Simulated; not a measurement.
# Dielectric response of LiF (001) films, part 5 of 7

Wanted: ε of rocksalt LiF (001) by finite fields on slabs, and the band edges against the vacuum where run.

Plane-wave DFT, PBE, built-in PAW (the session's first sound run).

So far, gap on the k-mesh (eV): step 2 (relaxation, 6 atoms, units 3) 6.83; step 24 (the relaxed film, single point, 12 atoms, units 6) 6.87; step 25 (single point, 12 atoms, units 6, field 0.05 V/Å) 6.53; step 26 (single point, 12 atoms, units 6, field -0.05 V/Å) 6.53; step 28 (relaxing the film, 16 atoms, units 8) 6.87.

### Step 29. The relaxed film, single point, 16 atoms, units 8

The next thickness, treated alike, so that differences show the interior and the faces cancel.

input.yaml reads:

```yaml
crystal:
  lattice:
    - [2.84964033, 0.0, 0.0]
    - [0.0, 2.84964033, 0.0]
    - [0.0, 0.0, 32.105]
  atoms:
    - { symbol: Li, position: [0.5, 0.5, 0.2780326368] }
    - { symbol: F, position: [0.0, 0.0, 0.2759049706] }
    - { symbol: Li, position: [0.0, 0.0, 0.340015869] }
    - { symbol: F, position: [0.5, 0.5, 0.3403929261] }
    - { symbol: Li, position: [0.5, 0.5, 0.4042211929] }
    - { symbol: F, position: [0.0, 0.0, 0.4041576718] }
    - { symbol: Li, position: [0.0, 0.0, 0.4680522864] }
    - { symbol: F, position: [0.5, 0.5, 0.468059129] }
    - { symbol: Li, position: [0.5, 0.5, 0.5319477109] }
    - { symbol: F, position: [0.0, 0.0, 0.5319408731] }
    - { symbol: Li, position: [0.0, 0.0, 0.5957788049] }
    - { symbol: F, position: [0.5, 0.5, 0.5958423317] }
    - { symbol: Li, position: [0.5, 0.5, 0.6599841294] }
    - { symbol: F, position: [0.0, 0.0, 0.659607077] }
    - { symbol: Li, position: [0.0, 0.0, 0.7219673609] }
    - { symbol: F, position: [0.5, 0.5, 0.7240950297] }
kpoints:
  mp_grid: { grid: [10, 10, 1] }
hamiltonian:
  xc: pbe
scf:
  occupations: { method: fixed }
  convergence: { dr2_threshold: 1.0e-09 }
efield:
  axis: 3
  dipole_correction: true
  ramp_position: 0.97
  ramp_width: 0.06
output:
  eigenvalues: true
  write_potential: true
  write_density: true
  volumetric_format: npy
```

On the command line:

```bash
> dft run input.yaml --threads 4 --pin off --max-ram 16384MiB --backend cpu --events-out ev --progress --plain --runs-dir out
```

Numbers of over 12 decimals in the logs are rounded to 6 here.

What it wrote:

```text
[...]
Crystal: 16 atoms, lattice volume = 260.707 Å³
Basis set: ecut = 420 eV, 5135 PW (Γ)
Bands: 56, of which v1, the nominal top of the filled ones, is band 40 counted from 1 (39 counted from 0)
Symmetry: 8 space group operations
k-points: 21 of 100
[...]
k-point 1: bands = [... 36 lower, -3.4456, -3.4043, -3.3806, -3.3713, 3.8029, 3.8151, 4.7354, 5.4093, ... 12 higher]
  k-point 2: bands = [... 36 lower, -3.4822, -3.4701, -3.3430, -3.3394, 4.3249, 4.3357, 5.2851, 5.9539, ... 12 higher]
  k-point 20: bands = [... 36 lower, -4.2008, -4.2008, -3.6199, -3.6199, 11.0682, 11.0682, 11.3304, 11.3304, ... 12 higher]
[key lines of the parts left out:]
SCF converged after 9 iterations
Free energy (F): -8129.078115 eV
Fermi energy:    -3.243237 eV
Dipole field:    D = -0.000001 V/Å  (p = -0.000001 e·Å, saw-weighted, corrected)
Work function:   Φ+ = 7.6644 eV   Φ− = 7.6641 eV
```

Elapsed: 13 s, on 4 threads of Arm Neoverse V1, shared host; peak memory 0.78 GiB.

The gap is 6.87 eV, with the valence edge 7.66 eV and the conduction edge 0.80 eV under the upper vacuum level.

### Step 30. Single point, 16 atoms, units 8, field 0.05 V/Å

input.yaml, as its differences from that of step 29:

```diff
@@ -28,3 +28,3 @@
   occupations: { method: fixed }
-  convergence: { dr2_threshold: 1.0e-09 }
+  convergence: { dr2_threshold: 1.0e-10 }
 efield:
@@ -34,4 +34,4 @@
   ramp_width: 0.06
+  amplitude: 0.05
 output:
-  eigenvalues: true
   write_potential: true
```

What it wrote:

```text
[...]
Crystal: 16 atoms, lattice volume = 260.707 Å³
Basis set: ecut = 420 eV, 5135 PW (Γ)
Bands: 56, of which v1, the nominal top of the filled ones, is band 40 counted from 1 (39 counted from 0)
Symmetry: 8 space group operations
k-points: 21 of 100
[...]
k-point 0: bands = [... 36 lower, -3.4741, -3.3912, -3.2351, -3.2351, 3.3650, 3.8896, 4.4038, 5.3188, ... 12 higher]
  k-point 1: bands = [... 36 lower, -3.4658, -3.4364, -3.3036, -3.2196, 3.5436, 4.0681, 4.5879, 5.5040, ... 12 higher]
  k-point 2: bands = [... 36 lower, -3.5047, -3.4490, -3.3630, -3.1788, 4.0665, 4.5882, 5.1358, 6.0492, ... 12 higher]
  k-point 20: bands = [... 36 lower, -4.1667, -4.1552, -3.7939, -3.4460, 10.8512, 11.2055, 11.2055, 11.2844, ... 12 higher]
[key lines of the parts left out:]
SCF converged after 12 iterations
Free energy (F): -8129.078606 eV
Fermi energy:    -3.069220 eV
Dipole field:    D = 0.013649 V/Å  (p = 0.019665 e·Å, saw-weighted, corrected)
```

It took 13 s on 4 threads; peak memory 0.76 GiB.

The dipole is 0.0197 e·Å, and the gap on the mesh 6.434 eV.

### Step 31. Single point, 16 atoms, units 8, field -0.05 V/Å

input.yaml, as its differences from that of step 30:

```diff
@@ -34,3 +34,3 @@
   ramp_width: 0.06
-  amplitude: 0.05
+  amplitude: -0.05
 output:
```

What it wrote:

```text
[...]
Crystal: 16 atoms, lattice volume = 260.707 Å³
Basis set: ecut = 420 eV, 5135 PW (Γ)
Bands: 56, of which v1, the nominal top of the filled ones, is band 40 counted from 1 (39 counted from 0)
Symmetry: 8 space group operations
k-points: 21 of 100
[...]
k-point 0: bands = [... 36 lower, -3.4741, -3.3912, -3.2351, -3.2351, 3.3650, 3.8896, 4.4038, 5.3188, ... 12 higher]
  k-point 1: bands = [... 36 lower, -3.4658, -3.4364, -3.3036, -3.2196, 3.5436, 4.0681, 4.5879, 5.5040, ... 12 higher]
  k-point 2: bands = [... 36 lower, -3.5047, -3.4490, -3.3630, -3.1788, 4.0665, 4.5882, 5.1358, 6.0492, ... 12 higher]
  k-point 20: bands = [... 36 lower, -4.1668, -4.1552, -3.7938, -3.4460, 10.8512, 11.2055, 11.2055, 11.2843, ... 12 higher]
[key lines of the parts left out:]
SCF converged after 12 iterations
Free energy (F): -8129.078606 eV
Fermi energy:    -3.069227 eV
Dipole field:    D = -0.013649 V/Å  (p = -0.019665 e·Å, saw-weighted, corrected)
```

The job ended after 13 s (4 threads; peak memory 0.76 GiB).

The dipole is -0.0197 e·Å, and the gap on the mesh 6.434 eV.

### Step 32. Response with the atoms held, 16 atoms, units 8

This step: plane-wave DFT, PBE, built-in PAW; response to a field along the normal, atoms held.

Local field over the applied field, running mean. From the potentials at -0.05 and 0.05 V/Å; running mean over 2.015 Å, taken twice. The local field over applied field by z:

```
z (Å)  local field over applied field
    4                           1.000
    6                           0.979
    8                           0.654
   10                           0.474
   12                           0.487
   14                           0.486
   16                           0.486
   18                           0.486
   20                           0.486
   22                           0.475
   24                           0.632
   26                           0.974
```

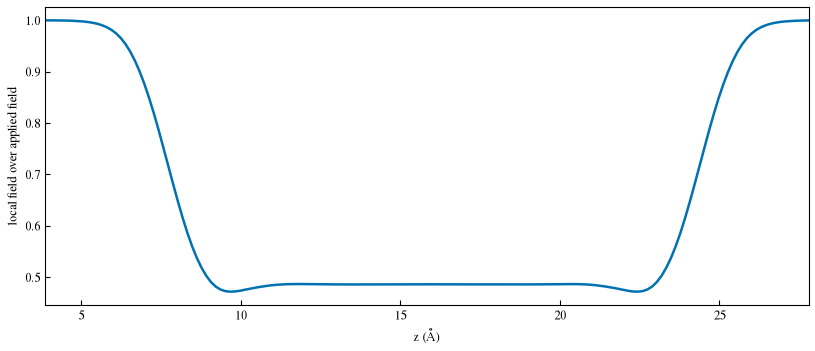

Local field over applied field, plotted against z.

The induced dipole is that of a conductor 8.76 Å thick.

### Step 33. Field on, atoms free, 16 atoms, units 8, field 0.05 V/Å

This step: plane-wave DFT, PBE, built-in PAW.

The same pair of relaxations in the field for this thickness.

input.yaml, as its differences from that of step 31:

```diff
@@ -34,3 +34,6 @@
   ramp_width: 0.06
-  amplitude: -0.05
+  amplitude: 0.05
+relax:
+  f_tol: 0.0006
+  max_steps: 70
 output:
```

What it wrote:

```text
[...]
Crystal: 16 atoms, lattice volume = 260.707 Å³
Basis set: ecut = 420 eV, 5135 PW (Γ), exchange–correlation on 40×40×432 points (8 copies of the dense FFT grid, shifted against one another)
Bands: 56, of which v1, the nominal top of the filled ones, is band 40 counted from 1 (39 counted from 0)
Symmetry: 8 space group operations
k-points: 21 of 100
[...]
- { symbol: Li, position: [0, 0.0, 0.468115] }
    - { symbol: F, position: [0.5, 0.5, 0.468011] }
    - { symbol: Li, position: [0.5, 0.5, 0.532014] }
    - { symbol: F, position: [0, 0.0, 0.531886] }
    - { symbol: Li, position: [0, 0.0, 0.595843] }
    - { symbol: F, position: [0.5, 0.5, 0.595787] }
    - { symbol: Li, position: [0.5, 0.5, 0.660044] }
    - { symbol: F, position: [0, 0.0, 0.659561] }
    - { symbol: Li, position: [0, 0.0, 0.722028] }
    - { symbol: F, position: [0.5, 0.5, 0.724014] }
[key lines of the parts left out:]
SCF converged after 9 iterations
Free energy (F): -8129.078465 eV
Fermi energy:    -3.221437 eV
Dipole field:    D = 0.024478 V/Å  (p = 0.035266 e·Å, saw-weighted, corrected)
```

It took 36 s on 4 threads; peak memory 0.7 GiB; 2.3 min of CPU time.

The relaxation took 4 steps and lowered the energy by 3.9e-4 eV; the largest force on the free atoms ends at 4.1e-4 eV/Å.

The dipole is 0.0353 e·Å, and the gap on the mesh 6.757 eV.

### Step 34. Relaxing in the field, 16 atoms, units 8, field -0.05 V/Å

The opposite sign, again from the field-free geometry; the difference of the two cancels what relaxes without a field.

input.yaml, as its differences from that of step 33:

```diff
@@ -34,3 +34,3 @@
   ramp_width: 0.06
-  amplitude: 0.05
+  amplitude: -0.05
 relax:
```

What it wrote:

```text
[...]
Crystal: 16 atoms, lattice volume = 260.707 Å³
Basis set: ecut = 420 eV, 5135 PW (Γ), exchange–correlation on 40×40×432 points (8 copies of the dense FFT grid, shifted against one another)
Bands: 56, of which v1, the nominal top of the filled ones, is band 40 counted from 1 (39 counted from 0)
Symmetry: 8 space group operations
k-points: 21 of 100
[...]
- { symbol: Li, position: [0, 0.0, 0.467990] }
    - { symbol: F, position: [0.5, 0.5, 0.468117] }
    - { symbol: Li, position: [0.5, 0.5, 0.531890] }
    - { symbol: F, position: [0, 0.0, 0.531993] }
    - { symbol: Li, position: [0, 0.0, 0.595719] }
    - { symbol: F, position: [0.5, 0.5, 0.595896] }
    - { symbol: Li, position: [0.5, 0.5, 0.659931] }
    - { symbol: F, position: [0, 0.0, 0.659667] }
    - { symbol: Li, position: [0, 0.0, 0.721911] }
    - { symbol: F, position: [0.5, 0.5, 0.724178] }
[key lines of the parts left out:]
SCF converged after 5 iterations
Free energy (F): -8129.078465 eV
Fermi energy:    -3.221298 eV
Dipole field:    D = -0.024490 V/Å  (p = -0.035283 e·Å, saw-weighted, corrected)
```

Wall time 33 s (4 threads); peak memory 0.7 GiB; 2.1 min of CPU time.

The relaxation took 4 steps and lowered the energy by 3.9e-4 eV; the largest force on the free atoms ends at 4.8e-4 eV/Å.

The dipole is -0.0353 e·Å, and the gap on the mesh 6.757 eV.

### Step 35. Response with the atoms relaxed, 16 atoms, units 8

This step: plane-wave DFT, PBE, built-in PAW; response to a field along the normal, atoms relaxed.

Local field over the applied field, running mean. From the potentials at -0.05 and 0.05 V/Å; running mean over 2.015 Å, taken twice. Local field over applied field against z:

```
z (Å)  local field over applied field
    4                           1.000
    5                           0.998
    6                           0.972
    7                           0.748
    8                           0.395
    9                           0.154
   10                          0.0321
   11                          0.0432
   12                          0.0841
   13                          0.0783
   14                          0.0733
   15                          0.0722
   16                          0.0749
   17                          0.0738
   18                          0.0726
   19                          0.0730
   20                          0.0831
   21                          0.0575
   22                          0.0358
   23                           0.126
   24                           0.357
   25                           0.718
   26                           0.961
   27                           0.997
```

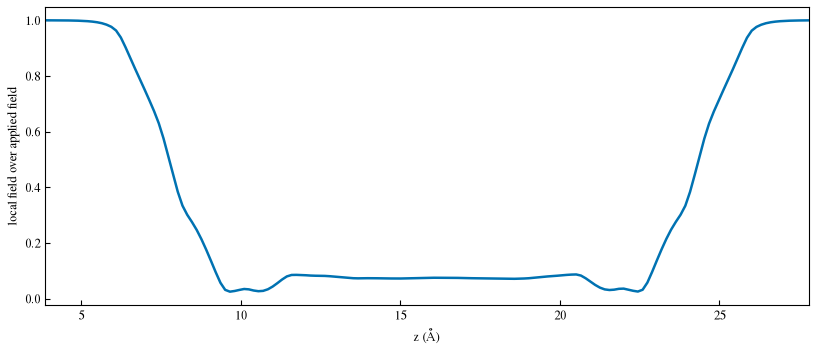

Local field over applied field, plotted against z.

The induced dipole is that of a conductor 15.72 Å thick.

### Step 36. Relaxing the film, 20 atoms, units 10

This step: plane-wave DFT, PBE, built-in PAW.

System of this step: LiF (001), 10 units. The cell holds 20 atoms: 10 Li and 10 F. Its edges and angles: a = 2.850 Å, b = 2.850 Å, c = 36.135 Å, α = 90.0°, β = 90.0°, γ = 90.0°. It derives from LiF (rocksalt LiF). Vacuum lies along c.

The next thickness, treated alike, so that differences show the interior and the faces cancel.

input.yaml reads:

```yaml
crystal:
  lattice:
    - [2.84964033, 0.0, 0.0]
    - [0.0, 2.84964033, 0.0]
    - [0.0, 0.0, 36.135]
  atoms:
    - { symbol: Li, position: [0.5, 0.5, 0.2490660025] }
    - { symbol: F, position: [0.0, 0.0, 0.2490660025] }
    - { symbol: Li, position: [0.0, 0.0, 0.304829113] }
    - { symbol: F, position: [0.5, 0.5, 0.304829113] }
    - { symbol: Li, position: [0.5, 0.5, 0.3605922236] }
    - { symbol: F, position: [0.0, 0.0, 0.3605922236] }
    - { symbol: Li, position: [0.0, 0.0, 0.4163553342] }
    - { symbol: F, position: [0.5, 0.5, 0.4163553342] }
    - { symbol: Li, position: [0.5, 0.5, 0.4721184447] }
    - { symbol: F, position: [0.0, 0.0, 0.4721184447] }
    - { symbol: Li, position: [0.0, 0.0, 0.5278815553] }
    - { symbol: F, position: [0.5, 0.5, 0.5278815553] }
    - { symbol: Li, position: [0.5, 0.5, 0.5836446658] }
    - { symbol: F, position: [0.0, 0.0, 0.5836446658] }
    - { symbol: Li, position: [0.0, 0.0, 0.6394077764] }
    - { symbol: F, position: [0.5, 0.5, 0.6394077764] }
    - { symbol: Li, position: [0.5, 0.5, 0.695170887] }
    - { symbol: F, position: [0.0, 0.0, 0.695170887] }
    - { symbol: Li, position: [0.0, 0.0, 0.7509339975] }
    - { symbol: F, position: [0.5, 0.5, 0.7509339975] }
kpoints:
  mp_grid: { grid: [10, 10, 1] }
hamiltonian:
  xc: pbe
scf:
  occupations: { method: fixed }
  convergence: { dr2_threshold: 1.0e-09 }
efield:
  axis: 3
  dipole_correction: true
  ramp_position: 0.97
  ramp_width: 0.06
relax:
  f_tol: 0.003
  max_steps: 100
output:
  write_potential: true
  write_density: true
  volumetric_format: npy
```

What it wrote:

```text
[...]
Crystal: 20 atoms, lattice volume = 293.432 Å³
Basis set: ecut = 420 eV, 5765 PW (Γ), exchange–correlation on 40×40×486 points (8 copies of the dense FFT grid, shifted against one another)
Bands: 70, of which v1, the nominal top of the filled ones, is band 50 counted from 1 (49 counted from 0)
Symmetry: 8 space group operations
k-points: 21 of 100
[...]
- { symbol: F, position: [0.5, 0.5, 0.528381] }
    - { symbol: Li, position: [0.5, 0.5, 0.585145] }
    - { symbol: F, position: [0, 0.0, 0.585144] }
    - { symbol: Li, position: [0, 0.0, 0.641856] }
    - { symbol: F, position: [0.5, 0.5, 0.641909] }
    - { symbol: Li, position: [0.5, 0.5, 0.698872] }
    - { symbol: F, position: [0, 0.0, 0.698535] }
    - { symbol: Li, position: [0, 0.0, 0.753932] }
    - { symbol: F, position: [0.5, 0.5, 0.755827] }
[key lines of the parts left out:]
SCF converged after 8 iterations
Free energy (F): -10161.416882 eV
Fermi energy:    -2.751958 eV
Dipole field:    D = -0.000000 V/Å  (p = -0.000000 e·Å, saw-weighted, corrected)
Work function:   Φ+ = 7.6652 eV   Φ− = 7.6654 eV
```

The job ended after 54 s (4 threads; peak memory 0.85 GiB).

Running mean over 2.015 Å of the planar mean; the ramp of the sawtooth is left out. The electron's electrostatic potential energy less the highest filled level by z:

```
z (Å)  electron's electrostatic potential energy less the highest filled level (eV)
  5.0                                                                          7.66
  7.5                                                                          6.28
 10.0                                                                         0.702
 12.5                                                                         0.661
 15.0                                                                         0.596
 17.5                                                                         0.657
 20.0                                                                         0.800
 22.5                                                                         0.747
 25.0                                                                         0.579
 27.5                                                                         0.992
 30.0                                                                          7.65
 32.5                                                                          7.67
```

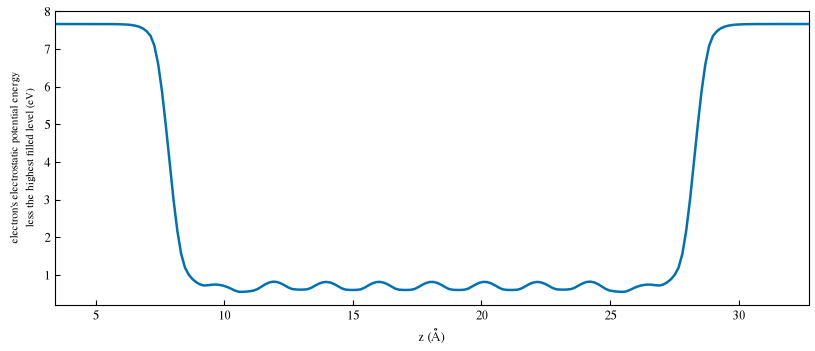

Electron's electrostatic potential energy less the highest filled level against z.

The relaxation took 5 steps and lowered the energy by 0.036 eV; the largest force on the free atoms ends at 0.0029 eV/Å.

The gap is 6.87 eV, with the valence edge 7.67 eV and the conduction edge 0.80 eV under the upper vacuum level.

### Step 37. The series together

Times are for 4 threads of Arm Neoverse V1, shared host. The series side by side:

```
no.  units  gap by band count (eV)  ionisation energy, upper face (eV)  electron affinity, upper face (eV)   time  memory (GiB)
  1      3                   6.826                               7.648                              0.8218  7.2 s          0.42
  2      4                   6.863                               7.666                              0.8034   13 s          0.46
  3      5                   6.865                               7.664                              0.7984   14 s          0.53
  4      6                   6.867                               7.664                              0.7970   19 s          0.59
  5      8                   6.867                               7.664                              0.7973   35 s          0.72
  6     10                   6.868                               7.665                              0.7974   54 s          0.85
```

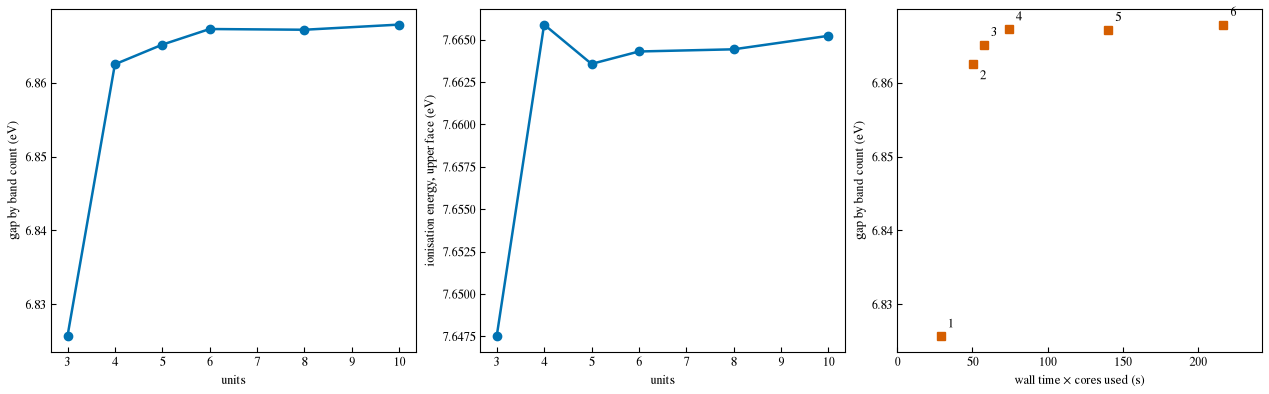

The series as plots; the last panel sets the first result against cost, with the runs numbered as in the table.

The valence density, planar mean (3) oscillates, so the rows of the table below give means over windows of 2.5 Å about each position, cut where the curve ends. Its maxima inside the range that stand out by 2 % of the span (Å: e/Å³): 9.0: 1.53, 11.0: 1.54, 13.1: 1.53. Its minima: 10.0: 0.0986, 12.0: 0.0986.

The runs together. Table of valence density, planar mean by z; means over each step:

```
z (Å)  3 (e/Å³)  4 (e/Å³)  5 (e/Å³)  6 (e/Å³)  8 (e/Å³)  10 (e/Å³)
  5.0    2.1e-5    2.2e-5    2.4e-5    2.5e-5    2.8e-5     3.2e-5
  7.5     0.130     0.140     0.148     0.156     0.176      0.194
 10.0     0.734     0.730     0.730     0.727     0.723      0.716
 12.5     0.593     0.590     0.583     0.579     0.567      0.557
 15.0    0.0206     0.506     0.516     0.515     0.514      0.514
 17.5    4.6e-6   0.00374     0.485     0.548     0.555      0.563
 20.0         0         0    7.5e-4     0.430     0.707      0.716
```

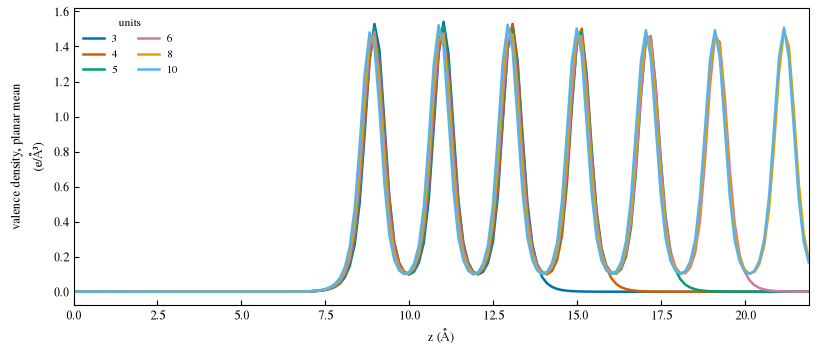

Valence density, planar mean, plotted against z.

[end of part 5 of 7]

[Logs are printed without paths, hosts, clocks, repeated set-up lines and the standing remarks that a program may print on its own settings, such as how far it seeks lower states.]

[Hosts, paths, dates, database ids (printed as entryN), source tags and the programs' standing remarks are cut or masked in the printed files.]

[Maps of the electrostatic potential energy from the program leave out the sawtooth potential of an applied field or a dipole correction, so their vacuum need not be flat; planar profiles and work functions include it.]
